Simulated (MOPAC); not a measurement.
# SiBrF3 (SMILES F[Si](F)(F)Br): PM6-D3H4

What is the adiabatic ionisation energy of SiBrF3 at PM6-D3H4? 

The results are computed with MOPAC 23.2.5.

8 further runs of the same task are left out: 8 set aside as unsound or not needed.

## (1) Starting point

SiBrF3 has 5 atoms, charge 0, and is taken as a singlet. SMILES: `F[Si](F)(F)Br`. All atoms were displaced at random from a relaxed shape. The run starts from this shape.

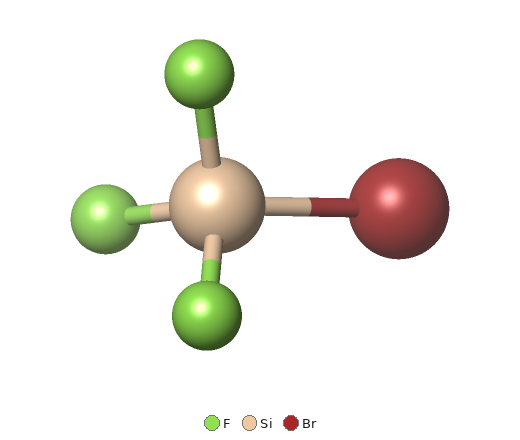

The structure, seen from a chosen angle (fluorine green, silicon light orange, bromine red).

## (2) A geometry optimisation at PM6-D3H4

File mol.mop:

```
pm6-d3h4 cycles=300 ef gnorm=0.01 disp precise gradients aux(precision=6) t=10m threads=1
BrF3Si

F     -0.034695     0.038874     1.605006
Si     0.086694    -0.080490     0.035936
F     -0.413304    -1.517754    -0.376371
F      1.583703     0.060626    -0.377483
Br    -1.144332     1.432011    -0.923608
```

The run is started by

```bash
$ mopac mol.mop
```

mol.out:

```text
MOPAC v23.2.5
PM6-D3H4 CALCULATION RESULTS
[...]
 *  GNORM      - EXIT WHEN GRADIENT NORM DROPS BELOW 0.010
[...]
           Empirical Formula: F3 Si Br  =     5 atoms
      MOLECULAR POINT GROUP   :   C1
[...]
 CYCLE:     1 TIME:   0.008 TIME LEFT: 10.00M  GRAD.:    39.808 HEAT: -305.5732
[...]
 CYCLE:    16 TIME:   0.008 TIME LEFT: 10.00M  GRAD.:     0.007 HEAT: -307.2420
[...]
     SCF FIELD WAS ACHIEVED
[...]
                              SUM =       -307.24200 KCAL/MOL = FINAL HEAT OF FORMATION
          TOTAL ENERGY            =      -1721.49965 EV
          ELECTRONIC ENERGY       =      -3752.68537 EV
          CORE-CORE REPULSION     =       2031.18571 EV
          COSMO AREA              =        112.33 SQUARE ANGSTROMS
          COSMO VOLUME            =        100.87 CUBIC ANGSTROMS
          GRADIENT NORM           =          0.00730          =       0.00326 PER ATOM
          IONIZATION POTENTIAL    =         11.668197 EV
          HOMO LUMO ENERGIES (EV) =        -11.668 -0.377
          NO. OF FILLED LEVELS    =         16
          MOLECULAR WEIGHT        =        164.9847         POINT GROUP:  C3v
[...]
                             CARTESIAN COORDINATES
   1    F       -0.017389555     0.027447359     1.573173052
   2   Si        0.041260238    -0.045996969     0.013471468
   3    F       -0.393375416    -1.499354253    -0.361180485
   4    F        1.554805946     0.055960179    -0.361125498
   5   Br       -1.121461058     1.410436182    -0.910150599
           Empirical Formula: F3 Si Br  =     5 atoms
      MOLECULAR POINT GROUP   :   C3v
[...]
              NET ATOMIC CHARGES AND DIPOLE CONTRIBUTIONS
  ATOM NO.   TYPE          CHARGE      No. of ELECS.   s-Pop       p-Pop       d-Pop
    1          F          -0.250562        7.2506     1.92892     5.32165
    2         Si           0.808281        3.1917     0.83546     0.94772     1.40854
    3          F          -0.250567        7.2506     1.92892     5.32165
    4          F          -0.250570        7.2506     1.92892     5.32165
    5         Br          -0.056582        7.0566     1.94178     5.11145     0.00336
 DIPOLE           X         Y         Z       TOTAL
 POINT-CHG.    -0.912     1.142    -0.724     1.631
 HYBRID         0.054    -0.067     0.043     0.096
 SUM           -0.858     1.075    -0.682     1.535
[...]
 * JOB ENDED NORMALLY *
[...]
```

Run time: 0.1 s. Hardware: 1 thread of AMD EPYC 9R45 (Zen 5), shared host.

Steps, from the record of the run:

```csv
step,energy from the first frame kept (eV),largest force (eV/Å)
0,0.0000,1.2057
1,-0.0656,0.1858
2,-0.0672,0.1858
3,-0.0695,0.1655
4,-0.0720,0.0537
5,-0.0722,0.0507
6,-0.0723,0.0306
7,-0.0723,0.0167
8,-0.0724,0.0080
9,-0.0724,0.0024
10,-0.0724,0.0016
11,-0.0724,0.0011
12,-0.0724,0.0007
13,-0.0724,0.0006
14,-0.0724,0.0006
15,-0.0724,0.0002
```

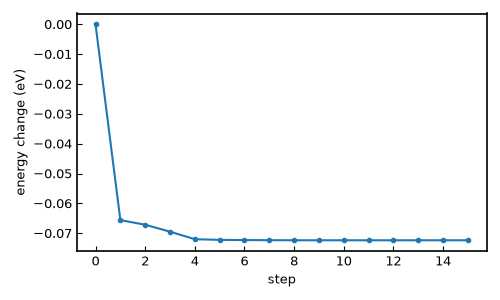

Energy along the run.

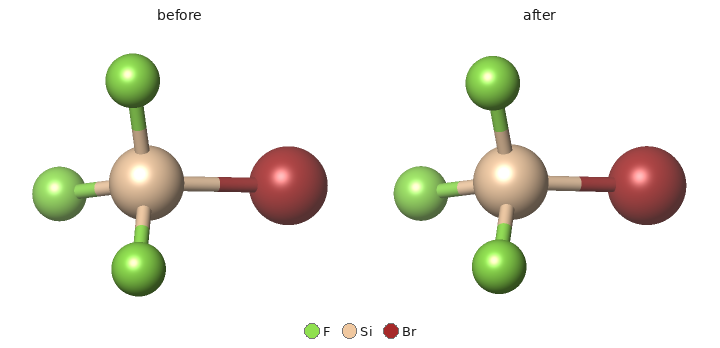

Before and after, at one scale.

After the run. Bond lengths: F1–Si2 1.563 Å, Si2–F3 1.563 Å, Si2–F4 1.563 Å, Si2–Br5 2.080 Å. Angles: F1–Si2–F3 105.8°, F1–Si2–F4 105.8°, F1–Si2–Br5 112.9°, F3–Si2–F4 105.8°, F3–Si2–Br5 112.9°, F4–Si2–Br5 112.9°.

## (3) The doublet cation: a structure relaxation at PM6-D3H4

File calc.mop:

```
CHARGE=1 DOUBLET CYCLES=300 DISP UHF GNORM=0.05 PM6-D3H4 AUX(PRECISION=9) THREADS=1
job BrF3Si

F     -0.017390 1     0.027447 1     1.573173 1
Si     0.041260 1    -0.045997 1     0.013471 1
F     -0.393375 1    -1.499354 1    -0.361180 1
F      1.554806 1     0.055960 1    -0.361125 1
Br    -1.121461 1     1.410436 1    -0.910151 1
```

The run is started by

```bash
$ mopac calc.mop
```

calc.out:

```text
MOPAC v23.2.5
PM6-D3H4 CALCULATION RESULTS
[...]
 *  GNORM      - EXIT WHEN GRADIENT NORM DROPS BELOW 0.050
[...]
           Empirical Formula: F3 Si Br  =     5 atoms
      MOLECULAR POINT GROUP   :   C3v
[...]
 CYCLE:     1 TIME:   0.008 TIME LEFT:  2.00D  GRAD.:   105.697 HEAT: -50.18207
[...]
 CYCLE:    18 TIME:   0.008 TIME LEFT:  2.00D  GRAD.:     0.038 HEAT: -58.00641
[...]
     SCF FIELD WAS ACHIEVED
[...]
                              SUM =        -58.00641 KCAL/MOL = FINAL HEAT OF FORMATION
          TOTAL ENERGY            =      -1710.69066 EV
          ELECTRONIC ENERGY       =      -3715.01874 EV
          CORE-CORE REPULSION     =       2004.32808 EV
          COSMO AREA              =        114.40 SQUARE ANGSTROMS
          COSMO VOLUME            =        103.79 CUBIC ANGSTROMS
          GRADIENT NORM           =          0.03809          =       0.01703 PER ATOM
          IONIZATION POTENTIAL    =         17.542490 EV
          ALPHA SOMO LUMO (EV)    =        -18.125 -6.325
          BETA  SOMO LUMO (EV)    =        -17.542 -9.944
          NO. OF ALPHA ELECTRONS  =         16
          NO. OF BETA  ELECTRONS  =         15
          MOLECULAR WEIGHT        =        164.9847         POINT GROUP:  C1
[...]
                             CARTESIAN COORDINATES
   1    F       -0.014171710     0.034011867     1.601201974
   2   Si        0.130985935    -0.154868328     0.088331701
   3    F       -0.437900812    -1.498693294    -0.382935904
   4    F        1.574113561     0.085506151    -0.367916432
   5   Br       -1.163929048     1.457051821    -0.954280633
           Empirical Formula: F3 Si Br  =     5 atoms
      MOLECULAR POINT GROUP   :   C1
[...]
              NET ATOMIC CHARGES AND DIPOLE CONTRIBUTIONS
  ATOM NO.   TYPE          CHARGE      No. of ELECS.   s-Pop       p-Pop       d-Pop
    1          F          -0.206141        7.2061     1.92463     5.28151
    2         Si           1.119610        2.8804     0.73780     0.80663     1.33597
    3          F          -0.210513        7.2105     1.92474     5.28578
    4          F          -0.208572        7.2086     1.92466     5.28391
    5         Br           0.505615        6.4944     1.95703     4.53394     0.00342
 DIPOLE           X         Y         Z       TOTAL
 POINT-CHG.    -1.263     1.602    -0.995     2.269
 HYBRID        -0.169     0.207    -0.145     0.304
 SUM           -1.432     1.808    -1.140     2.573
[...]
                    (S**2)  =    0.753157
[...]
 * JOB ENDED NORMALLY *
[...]
```

Run time: 0.12 s. Hardware: 1 thread of AMD EPYC 9R45 (Zen 5), shared host.

The path in brief:

```csv
step,energy from the first frame kept (eV),largest force (eV/Å)
0,0.0000,3.8470
1,-0.1499,2.3450
2,-0.2102,2.6430
3,-0.3139,1.1357
4,-0.3324,0.3221
5,-0.3352,0.1160
6,-0.3363,0.1068
7,-0.3383,0.0810
8,-0.3387,0.0509
9,-0.3390,0.0542
10,-0.3391,0.0482
11,-0.3392,0.0352
12,-0.3393,0.0121
13,-0.3393,0.0101
14,-0.3393,0.0102
15,-0.3393,0.0023
16,-0.3393,0.0015
17,-0.3393,0.0010
```

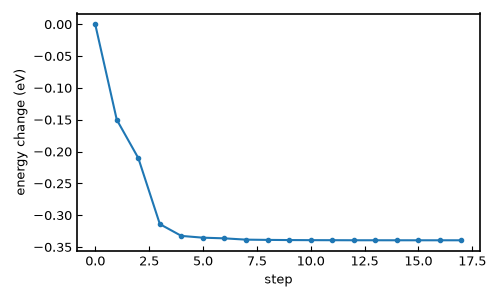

Energy along the run.

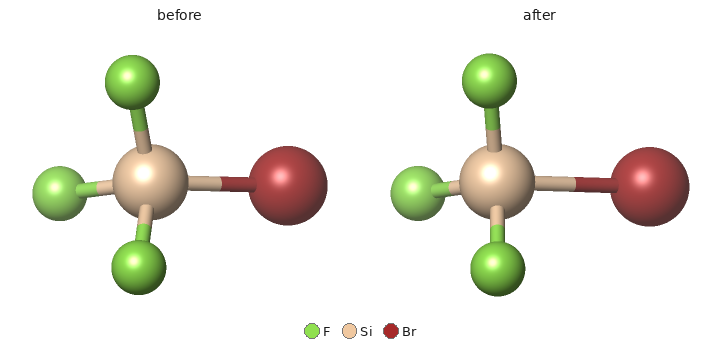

Before and after, at one scale.

After the run. Bond lengths: F1–Si2 1.532 Å, Si2–F3 1.533 Å, Si2–F4 1.533 Å, Si2–Br5 2.316 Å. Angles: F1–Si2–F3 112.1°, F1–Si2–F4 111.3°, F1–Si2–Br5 107.8°, F3–Si2–F4 113.3°, F3–Si2–Br5 105.3°, F4–Si2–Br5 106.5°.

## (4) Summary of results

At PM6-D3H4:

```
                                                               quantity            value
                               run 1, PM6-D3H4: total energy at the end     -63.26395 Eh
                                         run 1, PM6-D3H4: dipole moment           1.54 D
                                           run 1, PM6-D3H4: HOMO energy        -11.67 eV
                                           run 1, PM6-D3H4: LUMO energy         -0.38 eV
                                         run 1, PM6-D3H4: HOMO–LUMO gap         11.29 eV
                                     run 1, PM6-D3H4: dispersion energy     -0.27 kJ/mol
                                     run 1, PM6-D3H4: heat of formation  -307.2 kcal/mol
                                doublet cation: total energy at the end     -62.86672 Eh
                             doublet cation: HOMO energy (over α and β)        -17.54 eV
                             doublet cation: LUMO energy (over α and β)         -9.94 eV
                                      doublet cation: dispersion energy     -0.38 kJ/mol
                                      doublet cation: heat of formation   -58.0 kcal/mol
                                                   doublet cation: ⟨S²⟩            0.753
adiabatic ionisation energy (to the doublet cation, no zero-point term)        10.808 eV
```

What this shows: The adiabatic ionisation energy (to the doublet cation, no zero-point term) is 10.81 eV (1043 kJ/mol). The optimisation (run 1, PM6-D3H4) took 15 steps and changed the energy by -0.072 eV. The optimisation (doublet cation) took 17 steps and changed the energy by -0.339 eV.
